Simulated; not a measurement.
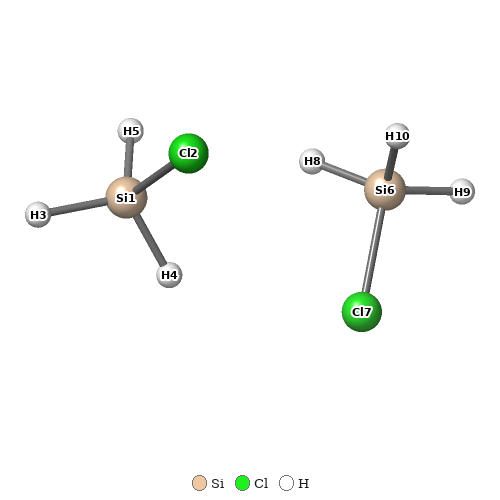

The system is the pair ClH₃Si···ClH₃Si; the picture shows the reference structure. The turn is about an axis along (0.69, 0.56, 0.46) in the frame of the relaxed pair, normal to the line between the partners. Coordinates scanned: (1) distance Si6···Cl2; (2) turn of Si1, Cl2, H3, H4, H5 about Si6. Grid: 9 × 9 points. At 4 points there is no value (left out of the scan, as a rule where atoms come close). Points are written as (first, second). Energies are in eV, from the lowest grid point. Energies and slopes of some neighbouring points disagree (a jump in structure or state, or too coarse a mesh). Level of theory: RKS PBE-D4/def2-SVPD.

Its coordinates:

```xyz
10

Si   -0.0694   -0.1655   -2.0944
Cl    1.6190    0.7208   -1.2124
H    -0.0571    0.1820   -3.5507
H    -1.2864    0.3795   -1.4164
H     0.0396   -1.6466   -1.8988
Si    0.0288   -0.0082    2.0657
Cl   -1.0308    1.7322    1.5668
H    -0.2005   -1.0159    0.9816
H    -0.5222   -0.5119    3.3648
H     1.4788    0.3337    2.1938
```

Range: distance Si6···Cl2 from 3.121 to 4.521 Å; turn of Si1, Cl2, H3, H4, H5 about Si6 from −120 to 120°.

### What will the energy surface look like?

The lowest grid point is at (3.652 Å, 0°). Some other grid points that lie below all their computed neighbours, which need not make them true minima: (3.652 Å, −90°) (0.008 eV higher). The highest grid point, (3.197 Å, 60°), lies 21.50 eV above the lowest. At the highest point the unbonded atoms Cl2···Cl7 come to 1.45 Å, against 3.92 Å at the lowest; the sum of their van der Waals radii is about 3.6 Å.

| second ↓, first → | 3.121 | 3.197 | 3.322 | 3.476 | 3.652 | 3.846 | 4.057 | 4.282 | 4.521 |
| --- | --- | --- | --- | --- | --- | --- | --- | --- | --- |
| 120 | 5.66 | 4.78 | 3.57 | 2.43 | 1.53 | 0.89 | 0.49 | 0.26 | 0.14 |
| 90 | – | – | – | 20.48 | 12.94 | 7.66 | 4.21 | 2.12 | 0.97 |
| 60 | – | 21.50 | 16.81 | 11.98 | 7.80 | 4.70 | 2.60 | 1.33 | 0.63 |
| 30 | 1.84 | 1.54 | 1.13 | 0.76 | 0.48 | 0.28 | 0.16 | 0.10 | 0.07 |
| 0 | 0.14 | 0.09 | 0.04 | 0.01 | 0.00 | 0.00 | 0.01 | 0.03 | 0.05 |
| −30 | 0.32 | 0.24 | 0.16 | 0.09 | 0.05 | 0.04 | 0.04 | 0.05 | 0.06 |
| −60 | 0.32 | 0.25 | 0.16 | 0.10 | 0.06 | 0.04 | 0.04 | 0.05 | 0.06 |
| −90 | 0.11 | 0.07 | 0.04 | 0.01 | 0.01 | 0.01 | 0.03 | 0.05 | 0.07 |
| −120 | 0.20 | 0.15 | 0.09 | 0.05 | 0.04 | 0.03 | 0.04 | 0.05 | 0.07 |

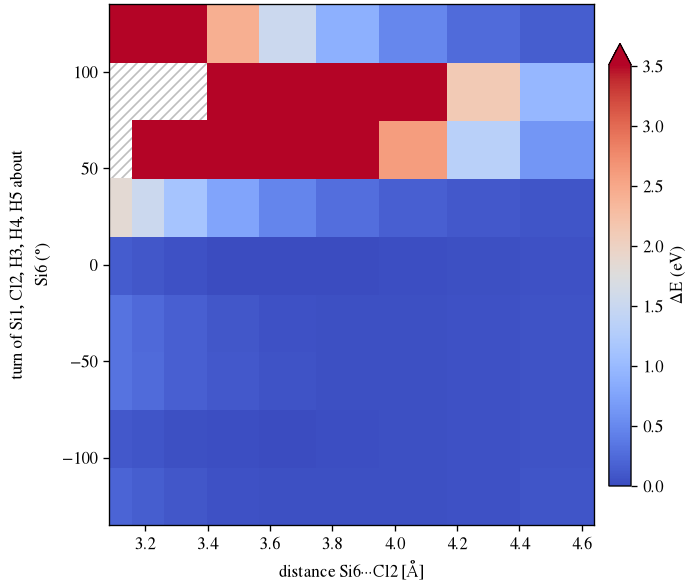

In the figure: one coloured cell a grid point, one colour for all values above the top of the scale, hatched blanks where no value was computed.

Time for the 77 points that were run: 13 min on 1 thread of Arm Neoverse V1, on a shared host.
